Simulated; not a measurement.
# A ladder of settings on liquid 96GeO2-4CaO (mol %) at 2500 K (71 atoms), part 3 of 4

One fixed geometry of liquid 96GeO2-4CaO (mol %) at 2500 K (71 atoms) is solved on a ladder of settings. A setting counts as converged where the r.m.s. difference of forces stays under 1 % of the r.m.s. force.

Kohn-Sham DFT, PBE, PAW (set soft_2), plane waves.

The cell: 23 Ge, 1 Ca and 47 O. The network of bonds at the start is that of the classical potential that made the cell. Sampling is at Γ alone, for a cell whose shortest periodic width is 10 Å.

So far. Step 7 (Functional RPBE): Forces differ from the reference by 85 meV/Å r.m.s., 3.1 % of their size; the pressure by +2.9 GPa and the gap by +0.061 eV. Step 8 (Cutoff 300 eV): Forces differ from the reference by 86 meV/Å r.m.s., 3.1 % of their size, over a tolerance of 1 %; the energy by +340 meV/atom, the pressure by +0.62 GPa and the gap by -0.027 eV. The setting is coarser than the default on purpose.

**9. Charge +1 (spin polarised)**

One electron is taken out with the atoms held, which probes the frontier levels; spin is allowed.

Contents of input.yaml:

```yaml
crystal:
  lattice:
    - [10.367, 0.0, 0.0]
    - [0.0, 10.367, 0.0]
    - [0.0, 0.0, 10.367]
  atoms:
    [... the 71 atom lines of step 2 ...]
total_charge: 1
kpoints:
  mp_grid: { grid: [1, 1, 1] }
hamiltonian:
  xc: pbe
scf:
  occupations: { method: fermi_dirac, width: 0.025 }
  lower_state_search: "off"
output:
  forces: true
  stress: true
  populations: true
  dos:
    method: { smearing: { sigma: 0.08 } }
    de: 0.1
    projected: { site_lists: { Ca: [Ca], Ge: [Ge], O: [O] } }
  eigenvalues: true
  write_density: true
  write_potential: true
  volumetric_format: npy
magnetization:
  spin_polarized: true
```

Launch:

```
dft run input.yaml --threads 4 --pin off --max-ram 8192MiB --backend cpu --events-out ev --progress --plain --runs-dir out
```

Numbers of over 12 decimals in the logs are rounded to 6 here.

The program printed:

```text
[...]
Crystal: 71 atoms, lattice volume = 1114.190 Å³
Basis set: ecut = 420 eV, 21879 PW (Γ), exchange–correlation on 144×144×144 points (8 copies of the dense FFT grid, shifted against one another)
Bands: 378, of which v1, the nominal top of the filled ones, is band 307 counted from 1 (306 counted from 0)
Symmetry: 1 space group operations
[...]
k-points: 1
[...]
SCF iter   1: F=—  HF=-127266.636610 eV  |F-HF|=—  |Δ(HF+E_count)|=         —  Δρ=4.92e-2 (↑4.92e-2 ↓4.92e-2)  dr2=8.83e1  dr2_m=0.00e0  M=0.000 μB ∫|m|=0.000 μB  β_m=0.30  ethr=3.10e-3  ⟨swp⟩=7.0  Hψ=1611  notcnv=0  defer=34
[...]
SCF iter   3: F=—  HF=-127244.396382 eV  |F-HF|=—  |Δ(HF+E_count)|=    5.18e0  Δρ=2.09e-2 (↑2.09e-2 ↓2.09e-2)  dr2=2.01e1  dr2_m=0.00e0  M=0.000 μB ∫|m|=0.000 μB  β_m=0.40  ethr=3.10e-3  ⟨swp⟩=3.0  Hψ=1068  notcnv=0  defer=67
[...]
SCF iter  27: F=-127241.923820 eV  HF=-127241.923820 eV  |F-HF|=5.68e-10  |Δ(HF+E_count)|=   6.93e-9  Δρ=4.33e-7 (↑3.75e-7 ↓4.33e-7)  dr2=3.18e-9  dr2_m=9.06e-10  M=0.990 μB ∫|m|=1.126 μB  β_m=0.41  ethr=5.04e-12  ⟨swp⟩=6.0  Hψ=3947  notcnv=0
SCF iter  28: F=-127241.923820 eV  HF=-127241.923820 eV  |F-HF|=4.95e-10  |Δ(HF+E_count)|=   1.75e-9  Δρ=3.11e-7 (↑2.02e-7 ↓3.11e-7)  dr2=1.69e-9  dr2_m=4.00e-10  M=0.990 μB ∫|m|=1.126 μB  ethr=1.00e-12  ⟨swp⟩=5.0  Hψ=3314  notcnv=0
SCF 1 converged in 28 iterations: F = -127241.923820 eV  dr2 = 1.69e-9
[...]
SCF converged after 28 iterations
Magnetization: 0.9903 μB (306.9951 up, 306.0049 down)
Absolute magnetization: 1.1273 μB (∫|ρ↑−ρ↓|, with the PAW one-centre terms)
[...]
Per-site moments (μB) at R_I (Å): [(-0.000156071, 0.652572), (-0.00046926, 0.702754), (-2.923727864814541e-6, 0.625965), (-6.174598735211432e-6, 0.701154), (-0.000388573, [...]
Free energy (F): -127241.923820 eV
[...]
Internal energy: -127241.899509 eV  (E = F + TS)
E sigma→0 (E₀):  -127241.911665 eV
Entropy (-TS):   -0.024312 eV (-0.342 meV/atom)
Fermi energy:    3.464987 eV
[...]
Σ components = -127241.923820   (vs F -127241.923820, Δ=0.00e0)
--- Forces (eV/Å), atoms counted from 1 ---
  atom   1  Ge     0.78776238    -2.70390464     5.48051422
  atom   2  Ge     0.88307246    -3.53842321    -0.05677333
  atom   3  Ge     2.19833288    -3.79641419    -7.83239303
  atom   4  Ge     1.96379339    -0.36729912     2.82366570
[...]
atom  71  O      2.70730839    -3.34757896    -0.12089736
  max |Σ_I F_I| component: 2.28e-5 eV/Å
--- Stress (GPa, compression-positive) ---
        3.904286      -1.483006      -1.756691
       -1.483006       8.411295       2.463489
       -1.756691       2.463489       8.037143
  P = ⅓ Tr σ = 6.7842 GPa (67.842 kbar)
--- Band table (eV) ---
[...]
--- Löwdin populations: 71 sites ---
  site symbol       q [e]    m [muB]
     0     Ge     12.3663    -0.0020
     1     Ge     12.4630    -0.0034
     2     Ge     12.3757    -0.0000
[...]
70      O      6.7411     0.0013
  spilling = 0.005347 (of n_electrons = 613.000000)
```

The job ended after 27 s (4 threads of Intel Xeon 6975P-C (Granite Rapids), shared host; peak memory 2.5 GiB; 1.7 min of CPU time).

Keys that differ from the reference: magnetization.spin_polarized = true, scf.lower_state_search = "off" and total_charge = 1.

Forces differ from the reference by 247 meV/Å r.m.s., 9.0 % of their size. The charged cell sits on a uniform background, and 2 levels, counted over both spins, are partly filled, with a moment of 0.99 μB; smearing, self-interaction or a start without moments can each leave the charge so.

Read from the output:

| Quantity | Value |
| --- | --- |
| free energy | -127241.9238 eV |
| free energy per atom | -1792.1398 eV/atom |
| SCF cycles | 28 |
| pressure | 6.784 GPa |
| r.m.s. force component | 2.698 eV/Å |
| longest force | 10.66 eV/Å |
| Fermi energy | 3.465 eV |
| levels partly filled by over 2 per cent | 2 |
| total moment | 0.9903 μB |
| absolute moment | 1.127 μB |
| spilling of the projection | 0.005347 |

Length of the force by element and coordination:

```csv
element,coordination,atoms,mean length of the force (eV/Å),spread,least,most
Ca,all,1,0.825,0,0.825,0.825
Ge,all,23,5.14,2.10,2.21,8.98
Ge,3,1,6.16,0,6.16,6.16
Ge,4,18,5.18,2.14,2.21,8.98
Ge,5,4,4.66,2.05,2.74,8.09
O,all,47,3.59,2.24,0.628,10.7
O,2,40,3.36,2.09,0.628,10.7
O,3,7,4.95,2.57,1.18,7.90
```

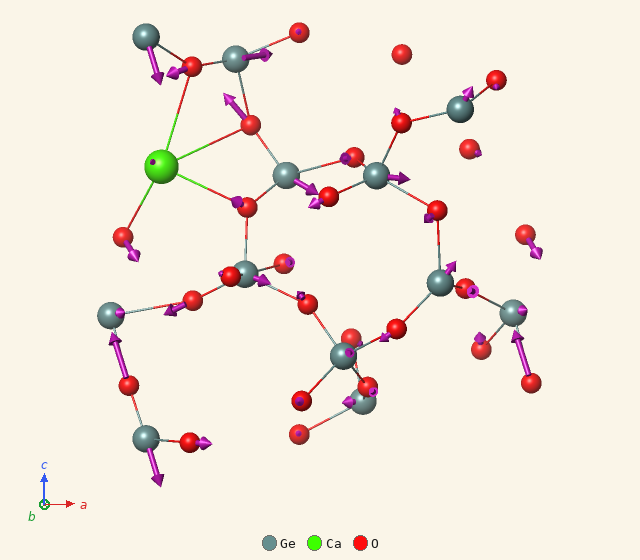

Forces as arrows; the longest in the cell is 10.7 eV/Å. Drawn is a slice 5 Å thick, seen along the normal of the ac plane. Bonds to atoms that aren't drawn are left out.

Löwdin charges by element and coordination (they lack the spilled electrons, 0.046 e an atom on average):

```csv
element,coordination,atoms,mean charge (e),spread,least,most
Ca,all,1,1.81,0,1.81,1.81
Ge,all,23,1.60,0.0502,1.50,1.71
Ge,3,1,1.63,0,1.63,1.63
Ge,4,18,1.61,0.0447,1.53,1.71
Ge,5,4,1.54,0.032,1.50,1.58
O,all,47,-0.728,0.0329,-0.802,-0.649
O,2,40,-0.722,0.0264,-0.774,-0.649
O,3,7,-0.765,0.0415,-0.802,-0.675
```

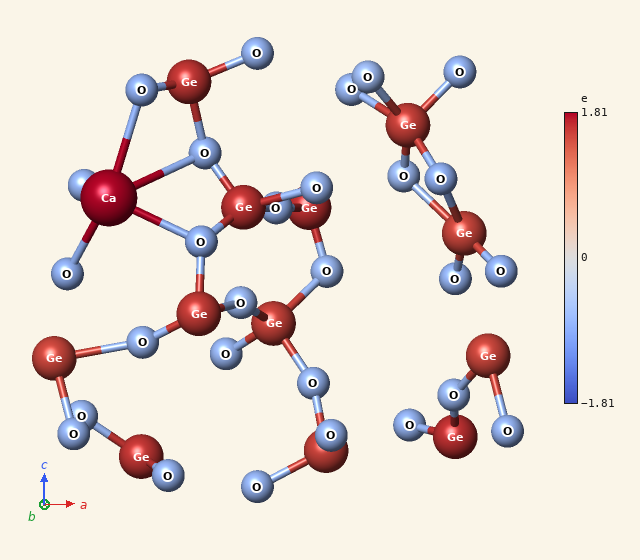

Atoms coloured by Löwdin charge. Drawn is a slice 5 Å thick, seen along the normal of the ac plane. Bonds to atoms that aren't drawn are left out.

Magnetic moments by element and coordination:

```csv
element,coordination,atoms,mean moment (μB),spread,least,most
Ca,all,1,0,0,0,0
Ge,all,23,-3.0e-4,3.0e-4,-0.0012,0
Ge,3,1,-2.0e-4,0,-2.0e-4,-2.0e-4
Ge,4,18,-2.0e-4,3.0e-4,-0.0012,0
Ge,5,4,-6.0e-4,5.0e-4,-0.0011,-1.0e-4
O,all,47,0.0176,0.0387,-8.0e-4,0.162
O,2,40,0.0199,0.0414,-8.0e-4,0.162
O,3,7,0.0041,0.0071,-3.0e-4,0.0206
```

Density of states as counts of states in windows of 1 eV (from the Fermi level), total and the larger projections:

```csv
from (eV),to (eV),total up,total down,O p,Ge p,Ge s,O s
-18,-17,12.4,11.9,0.3,3.7,1.2,17.8
-17,-16,13.7,13.6,0.3,4.0,0.5,21.6
-16,-15,1.9,2.6,0.0,0.4,0.0,3.8
-15,-11,0.0,0.0,0.0,0.0,0.0,0.0
-11,-10,2.0,2.0,2.3,0.2,1.2,0.2
-10,-9,5.0,5.0,5.7,0.4,3.2,0.5
-9,-8,5.8,5.7,6.8,0.9,2.9,0.8
-8,-7,6.5,6.5,8.3,1.5,2.3,0.8
-7,-6,5.7,5.7,7.8,1.9,1.0,0.5
-6,-5,11.1,11.0,16.2,4.7,0.5,0.4
-5,-4,13.6,13.5,20.5,4.7,0.5,1.0
-4,-3,16.5,16.5,27.4,3.4,0.4,1.2
-3,-2,23.8,23.3,42.4,2.4,0.4,1.2
-2,-1,28.5,27.9,53.3,1.4,0.3,0.6
-1,0,22.6,22.5,43.3,0.7,0.1,0.3
0,1,0.4,1.6,1.5,0.0,0.3,0.1
1,2,1.5,1.6,1.0,0.2,1.4,0.4
2,3,2.3,2.2,1.5,0.5,1.8,0.5
3,4,5.5,5.5,3.1,2.2,4.1,1.2
4,5,7.1,7.1,2.6,3.0,3.3,1.2
```

The curve was stored every 0.10 eV, coarse against its broadening of 0.08 eV, so these counts are rough.

Between -26 and -18 eV lie 274 more states.

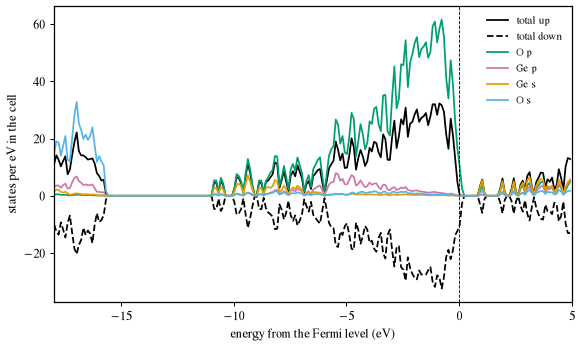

Total and projected density of states, with the broadening of the input. Down spins are drawn downwards.

The levels nearest the highest filled one (over half full), pooled over k-points and spins:

```csv
level less the highest filled one (eV),occupation
-0.213,1
-0.174,1
-0.170,1
-0.0923,0.995
-0.0796,0.992
0,0.842
0.0814,0.171
1.04,0
1.05,0
1.95,0
1.96,0
2.46,0
```

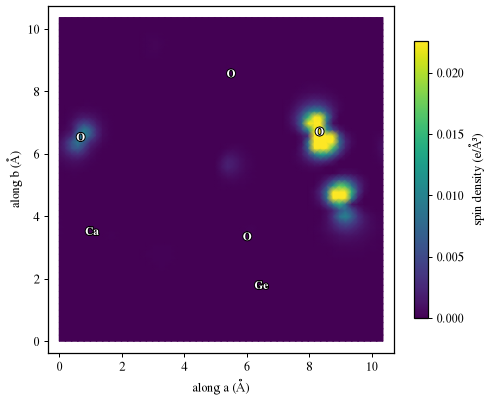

Spin density in the ab plane at fractional z = 0.696, with atoms of Ge and Ca and O within 0.2 Å of it.

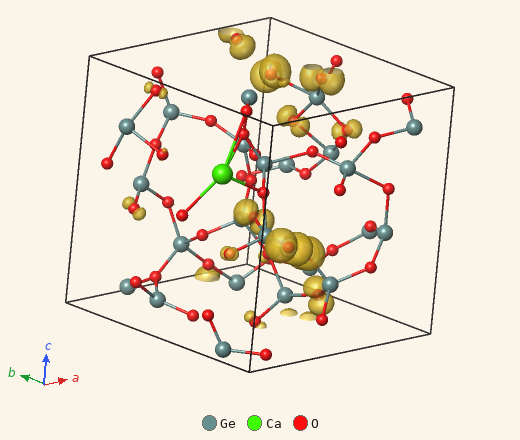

Surface of spin density = 0.015 e/Å³, which holds about 70 % of the integral of its size. Bonds to atoms that aren't drawn are left out.

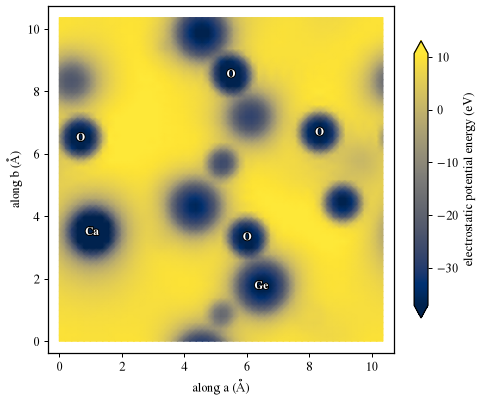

Electrostatic potential energy in the ab plane at fractional z = 0.696, with atoms of Ge and Ca and O within 0.2 Å of it. With pseudopotentials it is smooth inside the atoms' cores, unlike the true potential.

**10. Functional PBEsol**

PBEsol restores the gradient expansion of exchange for slowly varying densities and usually gives shorter bonds in solids than PBE.

This step: Kohn-Sham DFT, PBEsol, PAW (set soft_2), plane waves.

input.yaml, the sections that differ from step 9:

```yaml
hamiltonian:
  xc: pbesol
scf:
  occupations: { method: fermi_dirac, width: 0.025 }
output:
  forces: true
  stress: true
  populations: true
  dos:
    method: { smearing: { sigma: 0.15 } }
    de: 0.1
    projected: { site_lists: { Ca: [Ca], Ge: [Ge], O: [O] } }
  eigenvalues: true
# crystal, kpoints: as in step 9
# total_charge: removed
# magnetization: removed
```

The program printed:

```text
[...]
Crystal: 71 atoms, lattice volume = 1114.190 Å³
Basis set: ecut = 420 eV, 21879 PW (Γ), exchange–correlation on 144×144×144 points (8 copies of the dense FFT grid, shifted against one another)
Bands: 378, of which v1, the nominal top of the filled ones, is band 307 counted from 1 (306 counted from 0)
Symmetry: 1 space group operations
[...]
k-points: 1
[...]
SCF iter   1: F=—  HF=-125952.501448 eV  |F-HF|=—  |Δ(HF+E_count)|=         —  Δρ=1.26e-2  dr2=1.44e0  ethr=1.77e-3  ⟨swp⟩=7.0  Hψ=1617  notcnv=0  defer=12
[...]
SCF iter  10: F=—  HF=-125952.121508 eV  |F-HF|=—  |Δ(HF+E_count)|=   1.07e-6  Δρ=6.03e-6  dr2=4.35e-7  ethr=3.39e-10  ⟨swp⟩=2.0  Hψ=619  notcnv=0  defer=65
SCF iter  11: F=-125952.121508 eV  HF=-125952.121508 eV  |F-HF|=1.08e-7  |Δ(HF+E_count)|=   4.97e-7  Δρ=2.35e-6  dr2=7.38e-8  ethr=1.63e-11  ⟨swp⟩=14.0  Hψ=1741  notcnv=0
SCF 1 converged in 11 iterations: F = -125952.121508 eV  dr2 = 7.38e-8
[...]
SCF converged after 11 iterations
Free energy (F): -125952.121508 eV
[...]
Internal energy: -125952.120710 eV  (E = F + TS)
E sigma→0 (E₀):  -125952.121109 eV
Entropy (-TS):   -0.000799 eV (-0.011 meV/atom)
Fermi energy:    4.132542 eV
[...]
Σ components = -125952.121508   (vs F -125952.121508, Δ=0.00e0)
--- Forces (eV/Å), atoms counted from 1 ---
  atom   1  Ge     0.85760379    -2.80389522     5.48858637
  atom   2  Ge     0.70363102    -3.89484332    -0.18018807
  atom   3  Ge     2.14662712    -3.72982258    -7.65798980
  atom   4  Ge     1.76682096    -0.38709077     2.56223741
[...]
atom  71  O      2.64102365    -3.25233370     0.05684137
  max |Σ_I F_I| component: 2.09e-4 eV/Å
--- Stress (GPa, compression-positive) ---
        0.441141      -1.306039      -1.591613
       -1.306039       4.430116       2.237733
       -1.591613       2.237733       4.081994
  P = ⅓ Tr σ = 2.9844 GPa (29.844 kbar)
--- Band table (eV) ---
[...]
--- Löwdin populations: 71 sites ---
  site symbol       q [e]
     0     Ge     12.4046
     1     Ge     12.5102
     2     Ge     12.4120
[...]
70      O      6.7310
  spilling = 0.005553 (of n_electrons = 614.000000)
```

Run time: 7.8 s. Hardware: 4 threads; peak memory 1.5 GiB; 28 s of CPU time.

Forces differ from the reference by 122 meV/Å r.m.s., 4.5 % of their size; the pressure by -3.6 GPa and the gap by -0.034 eV.

**11. All settings compared**

Each row is set against the plane-wave reference (Kohn-Sham DFT, PBE, PAW (set soft_2), plane waves; r.m.s. force component 2.73 eV/Å). Energies are set beside the reference only for runs with its functional, potentials and electron count. The program adds a Pulay correction for the finite basis to its stress, so pressure follows the cutoff otherwise than in a code without one. Times are for 4 threads of Intel Xeon 6975P-C (Granite Rapids), shared host. The reference's time includes Bader charges, ELF and grids, which some other runs skip.

```csv
run,"Δ force, r.m.s. (meV/Å)",share of r.m.s. force (%),Δ energy (meV/atom),Δ pressure (GPa),Δ gap (eV),cycles,time,host memory (GiB)
reference,-,-,-,-,-,11,2.6 min,1.6
own harder PAW set (930 eV),19.0,0.695,-,-0.149,0.0034,14,34 s,4.5
spin polarised §,0.015,6.0e-4,0,0,-1.0e-4,21,16 s,2.3
functional r2SCAN (500 eV),204,7.44,-,-5.64,0.453,10,20 s,3.2
dispersion D4 ‡,31.5,1.15,-,-1.48,0,11,8.5 s,1.5
functional RPBE,85.1,3.11,-,2.85,0.0612,11,8 s,1.6
cutoff 300 eV,85.5,3.13,340,0.617,-0.0271,10,5.2 s,1.1
charge +1 (spin polarised),247,9.04,-,-,-,28,27 s,2.5
functional PBEsol,122,4.46,-,-3.63,-0.0337,11,7.8 s,1.5
```

‡ The program warns that the dispersion model switches parameters near this geometry, so part of these differences may be an artefact. § No starting moments were typed, so this run doesn't test for magnetism.

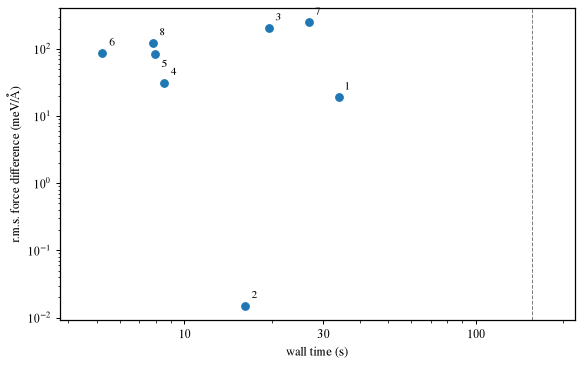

Force difference from the reference against wall time; the dashed line marks the reference's time. Points: 1 own harder PAW set (930 eV); 2 spin polarised; 3 functional r2SCAN (500 eV); 4 dispersion D4; 5 functional RPBE; 6 cutoff 300 eV; 7 charge +1 (spin polarised); 8 functional PBEsol.

(Continued in part 4 of 4.)

[Logs are printed without paths, hosts, clocks, repeated set-up lines and the standing remarks that a program may print on its own settings, such as how far it seeks lower states.]

[Hosts, paths, dates, database ids (printed as entryN), source tags and the programs' standing remarks are cut or masked in the printed files.]
